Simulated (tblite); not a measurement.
# C3H9Si (charge +1): frequency calculation

- system: C3H9Si, charge +1, SMILES C[Si+](C)C
- method: GFN2-xTB harmonic vibrations, gas phase (tblite 0.8.0)

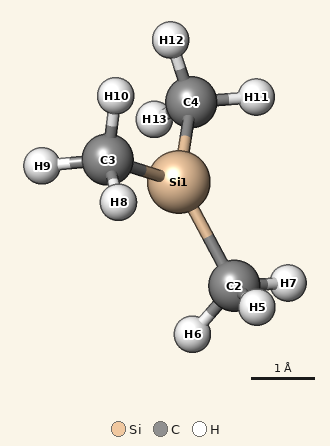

The structure as given in the input (ball-and-stick view, seen at a tilt; atoms are numbered from 1 in the order of the input).

The input:
```
{"job": {"kind": "ir", "xc": "GFN2-xTB", "basis": "xTB"}, "charge": 1, "multiplicity": 1}
Si    -1.445967     0.007929     0.057536
C     -1.546365    -0.995365    -1.528885
C     -1.399323    -0.862016     1.723030
C     -1.458088     1.886067    -0.018719
H     -0.925741    -1.890717    -1.483023
H     -2.567831    -1.327377    -1.715828
H     -1.231694    -0.417391    -2.398437
H     -1.133448    -1.915243     1.629566
H     -2.371238    -0.817976     2.214625
H     -0.682353    -0.399474     2.401647
H     -0.816361     2.263134    -0.815374
H     -1.124509     2.337089     0.916309
H     -2.461745     2.262360    -0.217289
```

The first line tells a small driver script what to run in tblite; the rest is the geometry in Å.

Hardware: 1 CPU thread, shared host.

Launch command:
```bash
OMP_NUM_THREADS=1 python <driver script> task.json out
```

What the program printed:
```
mode    cm-1     km/mol
  1     -46.6      0.00
  2     -29.9      0.00
  3      23.5      0.00
  4     159.5      9.80
  5     160.1      9.91
  6     207.7      3.27
  7     646.4      0.40
  8     758.8      0.03
  9     759.6      0.03
 10     783.5      0.08
 11     798.5      0.22
 12     799.8      0.15
 13     855.9    173.19
 14     888.5    250.49
 15     889.0    250.04
 16    1350.8     91.30
 17    1351.2     91.56
 18    1361.1      0.83
 19    1400.1      2.47
 20    1400.3      7.34
 21    1400.7      1.78
 22    1407.2     12.69
 23    1407.6     13.26
 24    1409.2     25.44
 25    3001.3     15.34
 26    3001.6     16.68
 27    3004.1      0.37
 28    3004.8      0.38
 29    3006.3      0.99
 30    3007.8      4.43
 31    3013.3      4.44
 32    3014.7     16.12
 33    3015.3     19.66
ZPE 283.303  H(298)-E 306.921  G(298)-E 199.775 kJ/mol  S 359.37 J/(mol K)
```

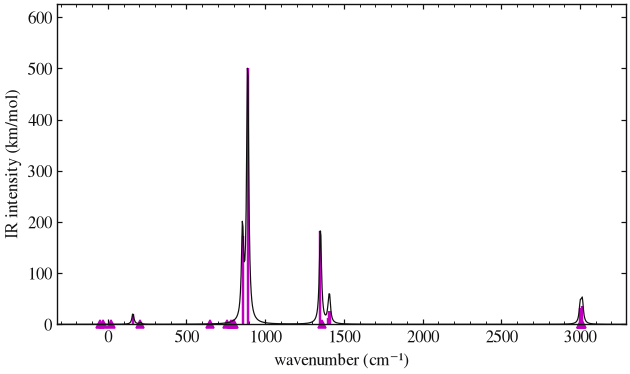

Harmonic infrared spectrum, unscaled: sticks (degenerate modes added up, dark ones marked on the axis) with a Lorentzian envelope of 16 cm⁻¹ full width, scaled to the tallest stick; imaginary modes are drawn at negative wavenumbers. 33 modes from 47i to 3015 cm⁻¹, 2 imaginary beyond 8i (47i, 30i cm⁻¹): not a minimum. The strongest line is at 889 cm⁻¹ (501 km/mol).

Summary:

```csv
quantity,value
outcome,converged
total energy,−334.7695 eV
zero-point energy,67.7110 kcal/mol
wall time,0.51 s
peak memory,0.37 GiB
```

Hardware: one thread of Intel Xeon Platinum 8259CL. The machine was shared with other jobs.
